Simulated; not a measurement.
# Zn on the In site in InP: how the atoms around it move

Zn on the In site in InP, a crystal with space group F4̄3m: charge state −1, in a supercell of 54 atoms. The atoms were relaxed with r²SCAN.

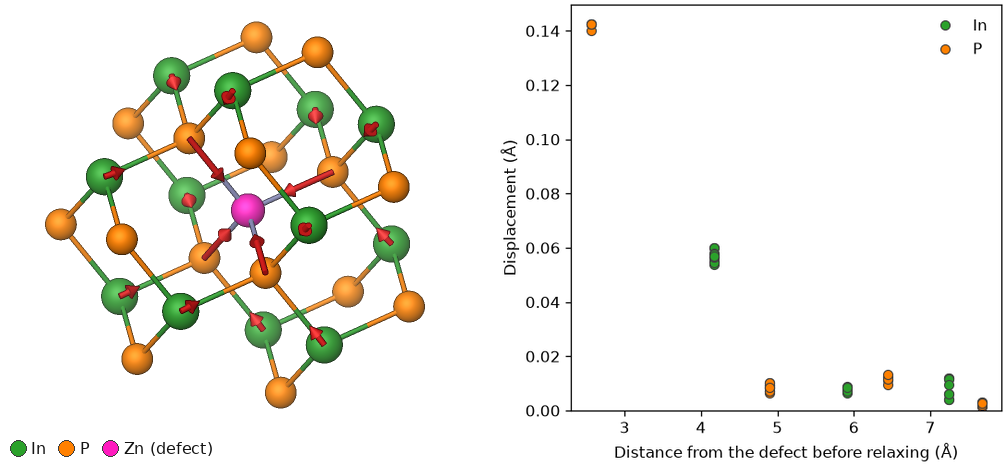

Left: the surroundings of the defect before relaxing, with arrows 11 times as long as the displacements. Right: how far each other atom moves.

The nearest neighbours of the Zn atom are four P. Their distance from it shrinks from 2.56 to 2.42 Å on average. The largest displacement of another atom is 0.14 Å; beyond 6.3 Å, half the shortest distance between a defect and its periodic image, no atom moves by more than 0.02 Å.

The run (relaxation of atoms, r2SCAN, ZnIn26P27, 54 atoms, charge -1, k-mesh 2×2×2, cutoff 500 eV) took 9.4 min on 4 threads of Arm Neoverse V2, shared host.
